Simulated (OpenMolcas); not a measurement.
# A workflow on AlH3 (SMILES [AlH3])

Wanted: a single-point energy (UHF/3-21G), then the energy (CASSCF(2,2)/3-21G), then a single-point energy (CASPT2(2,2)/3-21G), then a single-point energy (SC-NEVPT2(2,2)/3-21G), then the energy (MRCI(2,2)/3-21G) of AlH3. 

The results are computed with OpenMolcas 26.06.

### 1 The system as given

AlH3: 4 atoms, total charge 0, spin state singlet. SMILES: `[AlH3]`. The Al1–H3 distance was set to 3.171 Å, away from the relaxed value. At this shape a bond of the SMILES string is far longer than usual.

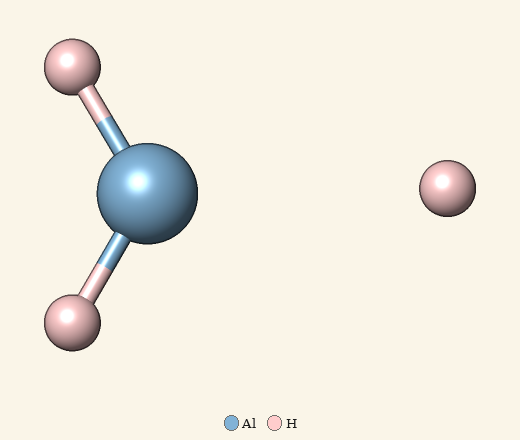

The structure, seen from a chosen angle (aluminium light blue, hydrogen pink).

### 2 The energy at UHF/3-21G (run 1)

The input, struct.xyz:

```xyz
4

Al     1.368185     0.802391    -0.115299
H      1.987685     1.488091     1.173401
H     -1.340800    -0.832000     0.105100
H      2.103885     0.932891    -1.514099
```

The input, step1.input:

```
&GATEWAY
 BasLib
 $CurrDir
 Coord
 struct.xyz
 Basis
 3-21G
 Group
 NoSym

&SEWARD

&SCF
 UHF
 Scramble
 0.25
 PrOrbitals
 1 1
```

The basis set 3-21G is read from a file made from the Basis Set Exchange's data (not shown).

Command:

```
$ export MOLCAS_MEM=1860
$ pymolcas step1.input > step1.log
```

What it wrote (excerpt; [...] marks lines left out):

```text
--- Start Module: gateway ---
[...]
--- Stop Module: gateway /rc=_RC_ALL_IS_WELL_ ---
--- Start Module: seward ---
[...]
      Basis functions           19
--- Stop Module: seward /rc=_RC_ALL_IS_WELL_ ---
--- Start Module: scf ---
[...]
       Convergence after  16 Iterations
[...]
::    Total SCF energy                               -242.1865227950
[...]
      Total spin, S                                     0.5629283118
[...]
      Total electronic charge=   16.000000
      Total            charge=   -0.000000
[...]
      Dipole Moment (debye):
      Origin of the operator (angstrom)=    1.3227    0.7749   -0.1116
                   X= -2.6974E-01               Y= -1.6193E-01               Z=  2.1954E-02           Total=  3.1538E-01
      Quadrupole Moment (debye*angstrom):
[...]
--- Stop Module: scf /rc=_RC_ALL_IS_WELL_ ---
[...]
```

Run time: 1.9 s. Hardware: 1 thread of Arm Neoverse V1, shared host; peak memory 0.37 GiB.

### 3 A single-point energy at CASSCF(2,2)/3-21G (run 2)

struct.xyz is that of step 2.

The input, step2.input:

```
&GATEWAY
  BasLib=$CurrDir
  Coord=struct.xyz
  Basis=3-21G
  Group=NoSym

&SEWARD

&RASSCF
  FileOrb=$CurrDir/step1.UnaOrb
  Spin=1
  Nactel=2 0 0
  Inactive=7
  Ras2=2
  OrbListing=Nothing
```

The basis set 3-21G is read from a file made from the Basis Set Exchange's data (not shown).

Command:

```
$ export MOLCAS_MEM=1860
$ pymolcas step2.input > step2.log
```

What it wrote (excerpt; [...] marks lines left out):

```text
--- Start Module: gateway ---
[...]
--- Stop Module: gateway /rc=_RC_ALL_IS_WELL_ ---
--- Start Module: seward ---
[...]
      Basis functions           19
--- Stop Module: seward /rc=_RC_ALL_IS_WELL_ ---
--- Start Module: rasscf ---
[...]
      Number of active orbitals                  2
[...]
      Spin quantum number                      0.0
[...]
      Active orbitals                            2
[...]
      Number of CSFs                             3
[...]
      Number of root(s) required                 1
[...]
      Convergence after  8 iterations
[...]
      printout of CI-coefficients larger than  0.05 for root  1
      energy=    -242.198848
      conf/sym  11     Coeff  Weight
             1  20  -0.89431 0.79980
             3  02   0.44744 0.20020
      Natural orbitals and occupation numbers for root  1
      sym 1:   1.599594   0.400406
      ************************************************************************************************************************
      *                                                    Final results                                                     *
[...]
::    RASSCF root number  1 Total energy:   -242.19884753
[...]
      Total electronic charge=   16.000000
      Total            charge=   -0.000000
[...]
      Dipole Moment (debye):
      Origin of the operator (angstrom)=    1.3227    0.7749   -0.1116
                   X=  1.8328E-01               Y=  1.1175E-01               Z= -1.4966E-02           Total=  2.1518E-01
      Quadrupole Moment (debye*angstrom):
[...]
--- Stop Module: rasscf /rc=_RC_ALL_IS_WELL_ ---
[...]
```

It took 1.8 s on 1 thread of Arm Neoverse V1, shared host; peak memory 0.37 GiB.

### 4 The energy at CASPT2(2,2)/3-21G (run 3)

struct.xyz is that of step 3.

The input, step3.input:

```
* AlH3 CASPT2

&GATEWAY
 BASLIB=$CurrDir
 COORD=struct.xyz
 BASIS=3-21G
 GROUP=NoSym

&SEWARD

&RASSCF
 FILEORB=$CurrDir/step2.RasOrb
 SPIN=1
 NACTEL=2 0 0
 INACTIVE=7
 RAS2=2
 ORBLISTING=Nothing

&CASPT2
 IMAGINARY=0.1
 FROZEN=5
```

The basis set 3-21G is read from a file made from the Basis Set Exchange's data (not shown).

Command:

```
$ export MOLCAS_MEM=1860
$ pymolcas step3.input > step3.log
```

What it wrote (excerpt; [...] marks lines left out):

```text
--- Start Module: gateway ---
[...]
--- Stop Module: gateway /rc=_RC_ALL_IS_WELL_ ---
[...]
      Basis functions           19
[...]
--- Start Module: rasscf ---
[...]
      Number of active orbitals                  2
[...]
      Spin quantum number                      0.0
[...]
      Active orbitals                            2
[...]
      Number of CSFs                             3
[...]
      Number of root(s) required                 1
[...]
      Convergence after  4 iterations
[...]
      printout of CI-coefficients larger than  0.05 for root  1
      energy=    -242.198848
      conf/sym  11     Coeff  Weight
             1  20  -0.89431 0.79980
             3  02   0.44744 0.20020
      Natural orbitals and occupation numbers for root  1
      sym 1:   1.599594   0.400406
      ************************************************************************************************************************
      *                                                    Final results                                                     *
[...]
::    RASSCF root number  1 Total energy:   -242.19884753
[...]
      Total electronic charge=   16.000000
      Total            charge=   -0.000000
[...]
      Dipole Moment (debye):
      Origin of the operator (angstrom)=    1.3227    0.7749   -0.1116
                   X=  1.8332E-01               Y=  1.1178E-01               Z= -1.4973E-02           Total=  2.1523E-01
      Quadrupole Moment (debye*angstrom):
[...]
--- Stop Module: rasscf /rc=_RC_ALL_IS_WELL_ ---
--- Start Module: caspt2 ---
[...]
 ###    WARNING: User changed nr of frozen orbitals.                         ###
 ###############################################################################
[...]
      E2 (Variational):          -0.0308812378
      Total energy:            -242.2297287709
[...]
      Reference weight:           0.98275
[...]
::    CASPT2 Root  1     Total energy:   -242.22972877
[...]
--- Stop Module: caspt2 /rc=_RC_ALL_IS_WELL_ ---
[...]
```

Run time: 1.9 s. Hardware: 1 thread of Arm Neoverse V1, shared host; peak memory 0.37 GiB.

### 5 The energy at SC-NEVPT2(2,2)/3-21G (run 4)

struct.xyz is that of step 4.

The input, step4.inp:

```
* AlH3 NEVPT2
>>> EXPORT MOLCAS_PRINT=2

&GATEWAY
 BasLib=$CurrDir
 Coord=struct.xyz
 Basis=3-21G
 Group=NoSym

&SEWARD

&RASSCF
 FileOrb=$CurrDir/step2.RasOrb
 Spin=1
 Nactel=2 0 0
 Inactive=7
 Ras2=2
 OrbListing=Nothing

&CASPT2
 SC-NEVPT2
 Frozen=5
```

The basis set 3-21G is read from a file made from the Basis Set Exchange's data (not shown).

Command:

```
$ export MOLCAS_MEM=1860
$ pymolcas step4.inp > step4.log
```

What it wrote (excerpt; [...] marks lines left out):

```text
--- Start Module: gateway ---
[...]
--- Stop Module: gateway /rc=_RC_ALL_IS_WELL_ ---
[...]
      Basis functions           19
[...]
--- Start Module: rasscf ---
[...]
      Number of active orbitals                  2
[...]
      Spin quantum number                      0.0
[...]
      Active orbitals                            2
[...]
      Number of CSFs                             3
[...]
      Number of root(s) required                 1
[...]
      Convergence after  4 iterations
[...]
      printout of CI-coefficients larger than  0.05 for root  1
      energy=    -242.198848
      conf/sym  11     Coeff  Weight
             1  20  -0.89431 0.79980
             3  02   0.44744 0.20020
      Natural orbitals and occupation numbers for root  1
      sym 1:   1.599594   0.400406
      ************************************************************************************************************************
      *                                                    Final results                                                     *
[...]
::    RASSCF root number  1 Total energy:   -242.19884753
[...]
      Total electronic charge=   16.000000
      Total            charge=   -0.000000
[...]
      Dipole Moment (debye):
      Origin of the operator (angstrom)=    1.3227    0.7749   -0.1116
                   X=  1.8332E-01               Y=  1.1178E-01               Z= -1.4973E-02           Total=  2.1523E-01
      Quadrupole Moment (debye*angstrom):
[...]
--- Stop Module: rasscf /rc=_RC_ALL_IS_WELL_ ---
--- Start Module: caspt2 ---
[...]
 ###    WARNING: User changed nr of frozen orbitals.                         ###
 ###############################################################################
[...]
      E2 (Variational):          -0.0304224322
[...]
      E2 (Variational):          -0.0304209104
      Total energy:            -242.2292684436
[...]
      Reference weight:           0.98329
[...]
::    SC-NEVPT2 Root  1     Total energy:   -242.22926844
[...]
--- Stop Module: caspt2 /rc=_RC_ALL_IS_WELL_ ---
[...]
```

Run time: 1.8 s. Hardware: 1 thread of Arm Neoverse V1, shared host; peak memory 0.37 GiB.

### 6 The energy at MRCI(2,2)/3-21G (run 5)

struct.xyz is that of step 5.

The input, step5.inp:

```
&GATEWAY
BASLIB = $CurrDir
COORD = struct.xyz
BASIS = 3-21G
GROUP = NoSym
&SEWARD
&RASSCF
FILEORB = $CurrDir/step2.RasOrb
SPIN = 1
NACTEL = 2 0 0
INACTIVE = 7
RAS2 = 2
ORBLISTING = Nothing
&MOTRA
LUMORB
FROZEN = 5
&GUGA
ELECTRONS = 6
SPIN = 1
INACTIVE = 2
ACTIVE = 2
CIALL = 1
&MRCI
SDCI
```

The basis set 3-21G is read from a file made from the Basis Set Exchange's data (not shown).

Command:

```
$ export MOLCAS_MEM=1860
$ pymolcas step5.inp > step5.log
```

What it wrote (excerpt; [...] marks lines left out):

```text
--- Start Module: gateway ---
[...]
--- Stop Module: gateway /rc=_RC_ALL_IS_WELL_ ---
[...]
      Basis functions           19
[...]
      Number of active orbitals                  2
[...]
      Spin quantum number                      0.0
[...]
      Active orbitals                            2
[...]
      Number of CSFs                             3
[...]
      Number of root(s) required                 1
[...]
      Convergence after  4 iterations
[...]
      printout of CI-coefficients larger than  0.05 for root  1
      energy=    -242.198848
      conf/sym  11     Coeff  Weight
             1  20  -0.89431 0.79980
             3  02   0.44744 0.20020
      Natural orbitals and occupation numbers for root  1
      sym 1:   1.599594   0.400406
      ************************************************************************************************************************
      *                                                    Final results                                                     *
[...]
::    RASSCF root number  1 Total energy:   -242.19884753
[...]
      Dipole Moment (debye):
      Origin of the operator (angstrom)=    1.3227    0.7749   -0.1116
                   X=  1.8332E-01               Y=  1.1178E-01               Z= -1.4973E-02           Total=  2.1523E-01
      Quadrupole Moment (debye*angstrom):
[...]
      *** WARNING: Default frozen orbitals is overwritten by user input.
      *** Default values:   2
[...]
--- Start Module: guga ---
[...]
--- Stop Module: guga /rc=_RC_ALL_IS_WELL_ ---
--- Start Module: mrci ---
[...]
       (But an ACPF correction will be computed)
       USE THE DEFAULT ACPF G-VALUE GFAC=  0.33333333333333331
[...]
                      CI ENERGY:  -242.24259980
[...]
                ACPF CORRECTION:    -0.00114122
[...]
      Total electronic charge=   16.000000
      Total            charge=   -0.000000
[...]
     ACPF CORRECTION:     -0.00114122
[...]
  CI State   1     Total energy:   -242.24259980     QDav:     -0.00173445     QACPF:     -0.00114122
[...]
--- Stop Module: mrci /rc=_RC_ALL_IS_WELL_ ---
[...]
```

Wall time 1.9 s (1 thread of Arm Neoverse V1, shared host); peak memory 0.37 GiB.

### 7 Outcome

```
                                                   quantity          value
                             run 1, UHF/3-21G: total energy  -242.18652 Eh
                            run 1, UHF/3-21G: dipole moment         0.32 D
                              run 1, UHF/3-21G: HOMO energy       -7.91 eV
                              run 1, UHF/3-21G: LUMO energy        0.48 eV
                            run 1, UHF/3-21G: HOMO–LUMO gap        8.39 eV
                                     run 1, UHF/3-21G: ⟨S²⟩          0.880
                     run 2, CASSCF(2,2)/3-21G: total energy  -242.19885 Eh
   run 2, CASSCF(2,2)/3-21G: dipole moment (CASSCF density)         0.22 D
                     run 3, CASPT2(2,2)/3-21G: total energy  -242.22973 Eh
   run 3, CASPT2(2,2)/3-21G: dipole moment (CASSCF density)         0.22 D
                  run 4, SC-NEVPT2(2,2)/3-21G: total energy  -242.22927 Eh
run 4, SC-NEVPT2(2,2)/3-21G: dipole moment (CASSCF density)         0.22 D
                       run 5, MRCI(2,2)/3-21G: total energy  -242.24260 Eh
     run 5, MRCI(2,2)/3-21G: dipole moment (CASSCF density)         0.22 D
```

**Reading.** ⟨S²⟩ (run 1, UHF/3-21G) is 0.88 where a pure singlet has 0.00: the reference is spin-contaminated. Mulliken charges (run 3, CASPT2(2,2)/3-21G) of the CASSCF density run from -0.25 on H2 to +0.51 on Al1; they depend strongly on the basis. Mulliken charges (run 4, SC-NEVPT2(2,2)/3-21G) of the CASSCF density run from -0.25 on H2 to +0.51 on Al1; they depend strongly on the basis. Mulliken charges (run 5, MRCI(2,2)/3-21G) of the CASSCF density run from -0.25 on H2 to +0.51 on Al1; they depend strongly on the basis.
